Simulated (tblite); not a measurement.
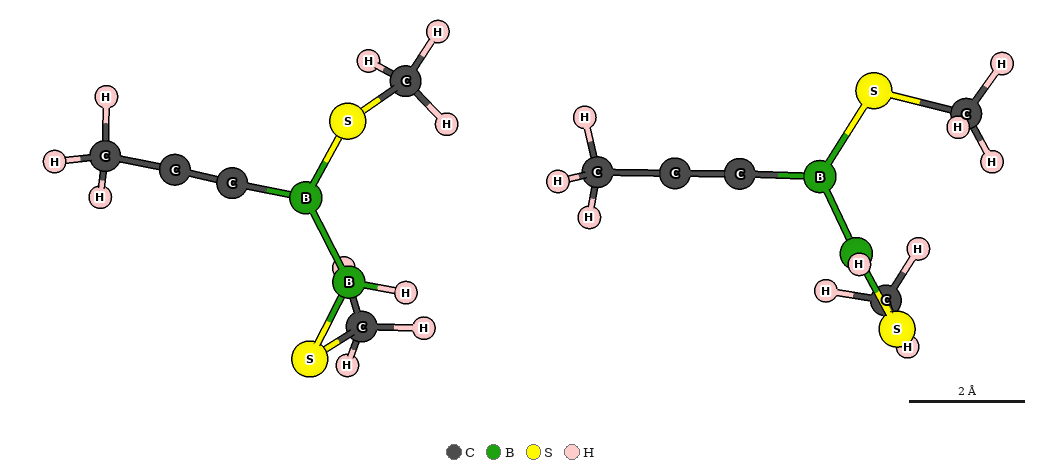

Two geometries of C5H10B2S2, drawn at one scale. One is the start of a relaxation, the other its converged end. The picture is a ball-and-stick view, seen at a tilt.

Level of theory: tblite, GFN2-xTB geometry optimisation, gas phase. 

> Which of the two is the end point?

The right one is the relaxed one. Over 230 geometry steps the energy falls by 1.822 eV. The atom that moves furthest after the best rigid fit is an H atom (2.16 Å). Largest moves by element: H 2.16 Å, S 2.07 Å, C 0.92 Å, B 0.79 Å. Near-neighbour distances that change, for instance: B–S 1.882 → 1.762 Å, B–S 1.876 → 1.792 Å, B–C 1.539 → 1.503 Å, C–H 1.115 → 1.090 Å. Bond angles that change, for instance: B–S–C 94.4° → 104.4°, B–S–C 93.8° → 103.4°, S–B–H 119.9° → 112.0°. Groups turn about C–S by about 120°, B–S by about 90°, B–S by about 90°. Cost: 3.6 s on 1 thread of Arm Neoverse N1, on a shared host.
